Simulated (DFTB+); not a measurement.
## AlH3SO: single-point calculation

- system: AlH3SO, SMILES [OH][AlH][SH]
- method: GFN2-xTB, R-SCC, dispersion built in, COSMO solvent dmf (DFTB+ 25.1)

The geometry comes from this level: PBE0-D4/def2-TZVP.

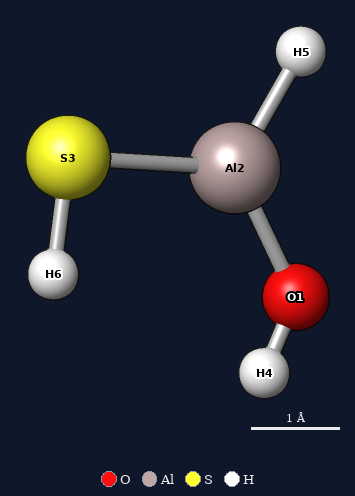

Figure 1. The input geometry (ball-and-stick view, seen at a tilt; atoms are numbered from 1 in the order of the input). Sticks mark near contacts.

## Input file (dftb_in.hsd)
```
Geometry = GenFormat {
  <<< "mol.gen"
}

Hamiltonian = xTB {
  Method = "GFN2-xTB"
  Charge = 0
  Solvation = Cosmo {
    Solvent = fromName {
      "dmf"
    }
    RadiiScaling = {
      O = 1.1
      Al = 1.1
      S = 1.1
      H = 1.1
    }
    AngularGrid = 194
    FreeEnergyShift [kcal/mol] = 0.0
    Solver = DomainDecomposition {
      MaxMoment = 10
      Accuracy = 1e-08
    }
  }
}

Options = {
  WriteResultsTag = Yes
}

ParserOptions = {
  ParserVersion = 14
}
```

## File mol.gen
```
6 C
O Al S H
   1  1     -1.108900     -0.531100     -0.885000
   2  2      0.267100      0.390800     -0.551000
   3  3      1.228200      0.385700      1.412200
   4  4     -1.564400     -1.105800     -0.273700
   5  4      0.868700      1.276400     -1.698100
   6  4      0.351400     -0.480000      1.949300
```

Launched with:
```bash
dftb+ > dftb.out
```

## Log
```
|  DFTB+ development version (commit: a23bfb2)

Reading input file 'dftb_in.hsd'
Parser version: 14

--------------------------------------------------------------------------------

Processed input in HSD format written to 'dftb_pin.hsd'

Starting initialization...
--------------------------------------------------------------------------------
OpenMP threads:              1
Chosen random seed:          243122855
Current stacksize:           unlimited
Mode:                        Static calculation
Self consistent charges:     Yes
SCC-tolerance:                 0.100000E-04
Max. scc iterations:                    100
Shell resolved Hubbard:      Yes
Spin polarisation:           No
Nr. of up electrons:             9.000000
Nr. of down electrons:           9.000000
Periodic boundaries:         No
Electronic solver:           Relatively robust
Mixer:                       Broyden mixer
Mixing parameter:                  0.200000
Nr. of chrg. vec. in memory:            100
Max. SCC-cycles:                        100
tblite library version:      0.3.0
-> parametrization:          GFN2-xTB
-> repulsion:                Yes
-> dispersion:               Yes
-> halogen bonding:          No
-> electrostatics:           Yes
   -> isotropic:             Yes
   -> anisotropic:           Yes
   -> third-order:           Yes
Electronic temperature:              0.950045E-03 H      0.258520E-01 eV
Initial charges:             Set automatically (system chrg:   0.000E+00)
Included shells:             O:  s, p
                            Al:  s, p, d
                             S:  s, p, d
                             H:  s
Solvation:                   conductor like screening model
Dielectric constant:           3.700000E+01
Free energy shift:             0.000000E+00 H      0.000000E+00 eV
Grid points:                   1.164000E+03 total           194 per atom
Solver:                      domain decomposition
SASA model:                  No
Solvated fields rescaled:    Yes
Extra options:
                             Mulliken analysis

--------------------------------------------------------------------------------

***  Geometry step: 0

 iSCC Total electronic   Diff electronic      SCC error
    1   -0.98935558E+01    0.00000000E+00    0.17869394E+01
    2   -0.99887362E+01   -0.98935558E+01    0.17634070E+01
    3   -0.10055993E+02   -0.95180428E-01    0.13503717E+01
    4   -0.10064278E+02   -0.67256505E-01    0.53454341E+00
    5   -0.10051556E+02   -0.82853377E-02    0.30762333E+00
    6   -0.10068482E+02    0.12722046E-01    0.10818730E+00
    7   -0.10069272E+02   -0.16926060E-01    0.36079898E-01
    8   -0.10069919E+02   -0.78965244E-03    0.45834062E-01
    9   -0.10070024E+02   -0.64700011E-03    0.18700802E-01
   10   -0.10070129E+02   -0.10546604E-03    0.14032516E-01
   11   -0.10070141E+02   -0.10513898E-03    0.40404300E-02
   12   -0.10070134E+02   -0.11623784E-04    0.21439878E-02
   13   -0.10070139E+02    0.69974258E-05    0.39335283E-03
   14   -0.10070139E+02   -0.54652959E-05    0.29387310E-03
   15   -0.10070139E+02    0.43921416E-06    0.10378754E-03
   16   -0.10070140E+02    0.37757092E-07    0.27946020E-04
   17   -0.10070140E+02   -0.11215326E-05    0.20978479E-04
   18   -0.10070140E+02   -0.56744836E-07    0.56634982E-05

Total Energy:                      -10.0174335230 H         -272.5882 eV
Extrapolated to 0K:                -10.0174335230 H         -272.5882 eV
Total Mermin free energy:          -10.0174335230 H         -272.5882 eV
Force related energy:              -10.0174335230 H         -272.5882 eV

Cavity information written to dftbp.cosmo

--------------------------------------------------------------------------------
--------------------------------------------------------------------------------
SCC                                    +       0.14 ( 98.2%)       0.16 ( 98.2%)
--------------------------------------------------------------------------------
Missing                                +       0.00 (  1.8%)       0.00 (  1.8%)
Total                                  =       0.15 (100.0%)       0.16 (100.0%)
--------------------------------------------------------------------------------
```

## File detailed.out
```
Fermi distribution function

Calculation with static geometry

********************************************************************************
 iSCC Total electronic   Diff electronic      SCC error
   18   -0.10070140E+02   -0.56744836E-07    0.56634982E-05
********************************************************************************

 Total charge:    -0.00000000

 Atomic gross charges (e)
 Atom           Charge
    1      -0.52601114
    2       0.43788059
    3      -0.41685040
    4       0.38370174
    5      -0.15090831
    6       0.27218752

Nr. of electrons (up):     18.00000000
Atom populations (up)
 Atom       Population
    1       6.52601114
    2       2.56211941
    3       6.41685040
    4       0.61629826
    5       1.15090831
    6       0.72781248

l-shell populations (up)
 Atom Sh.   l       Population
    1   1   0       1.70774196
    1   2   1       4.81826918
    2   1   0       1.03592220
    2   2   1       0.66890106
    2   3   2       0.85729616
    3   1   0       1.99278377
    3   2   1       4.41836789
    3   3   2       0.00569874
    4   1   0       0.61629826
    5   1   0       1.15090831
    6   1   0       0.72781248

Orbital populations (up)
 Atom Sh.   l   m       Population  Label
    1   1   0   0       1.70774196  s
    1   2   1  -1       1.58913847  p_y
    1   2   1   0       1.60838883  p_z
    1   2   1   1       1.62074188  p_x
    2   1   0   0       1.03592220  s
    2   2   1  -1       0.20253954  p_y
    2   2   1   0       0.26854917  p_z
    2   2   1   1       0.19781234  p_x
    2   3   2  -2       0.10698242  d_xy
    2   3   2  -1       0.21565565  d_yz
    2   3   2   0       0.22975633  d_z2
    2   3   2   1       0.18816884  d_xz
    2   3   2   2       0.11673291  d_x2-y2
    3   1   0   0       1.99278377  s
    3   2   1  -1       1.51968699  p_y
    3   2   1   0       1.41878783  p_z
    3   2   1   1       1.47989307  p_x
    3   3   2  -2      -0.00307006  d_xy
    3   3   2  -1       0.00154910  d_yz
    3   3   2   0       0.00337002  d_z2
    3   3   2   1      -0.00029090  d_xz
    3   3   2   2       0.00414058  d_x2-y2
    4   1   0   0       0.61629826  s
    5   1   0   0       1.15090831  s
    6   1   0   0       0.72781248  s

Fermi level:                        -0.3221817260 H           -8.7670 eV
Band energy:                        -9.4572905745 H         -257.3460 eV
TS:                                  0.0000000000 H            0.0000 eV
Band free energy (E-TS):            -9.4572905745 H         -257.3460 eV
Extrapolated E(0K):                 -9.4572905745 H         -257.3460 eV
Input / Output electrons (q):     18.0000000000     18.0000000000

Energy H0:                         -10.1238292456 H         -275.4834 eV
Energy SCC:                          0.0681958354 H            1.8557 eV
Solvation energy:                   -0.0145066396 H           -0.3947 eV
Total Electronic energy:           -10.0701400498 H         -274.0225 eV
Repulsive energy:                    0.0552627480 H            1.5038 eV
Total energy:                      -10.0174335230 H         -272.5882 eV
Extrapolated to 0:                 -10.0174335230 H         -272.5882 eV
Total Mermin free energy:          -10.0174335230 H         -272.5882 eV
Force related energy:              -10.0174335230 H         -272.5882 eV

Non-constrained calculation

SCC converged

Dipole moment:   -1.34143148   -1.16864735    0.40796093 au
Dipole moment:   -3.40957901   -2.97040553    1.03693334 Debye
```

## File band.out
```
 KPT            1  SPIN            1  KWEIGHT    1.0000000000000000
     1    -19.4135  2.00000
     2    -18.7419  2.00000
     3    -15.5910  2.00000
     4    -13.9930  2.00000
     5    -13.3345  2.00000
     6    -13.1286  2.00000
     7    -12.4107  2.00000
     8    -11.1828  2.00000
     9    -10.8771  2.00000
    10     -6.6569  0.00000
    11     -5.0462  0.00000
    12     -4.5357  0.00000
    13     -3.3379  0.00000
    14     -2.9739  0.00000
    15     -2.2174  0.00000
    16     -0.9675  0.00000
    17     -0.0116  0.00000
    18      0.3757  0.00000
    19      1.7632  0.00000
    20      2.6879  0.00000
    21      3.7379  0.00000
    22     10.6657  0.00000
    23     15.4079  0.00000
    24     25.5067  0.00000
    25     27.0630  0.00000
```

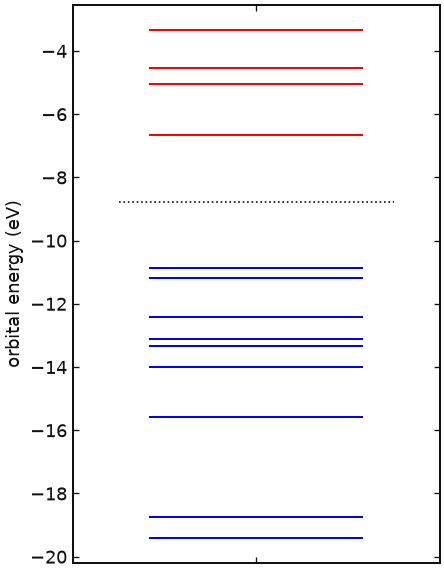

Figure 2. Orbital energies near the frontier; the dotted line parts filled from empty levels, and levels within 0.02 eV of each other stand side by side. Highest filled −10.88 eV, lowest empty −6.66 eV, 4.22 eV apart.

## Summary

```csv
quantity,value
outcome,converged
Mermin free energy,−10.017434 hartree
solvation energy,−0.014507 hartree
basis functions,25
HOMO,−10.88 eV
LUMO,−6.66 eV
dipole moment,4.64 D
hardware,"1 thread of AMD EPYC (Zen 5), 32 GiB of memory available, shared host"
peak memory,0.073 GiB
```

## Remarks

Settings noted for this run: angular_grid.

The DFTB+ run behind this (6 atoms in its input) took 0.2 s of wall time on one thread of AMD EPYC 9R45 (Zen 5). The machine was shared with other jobs.
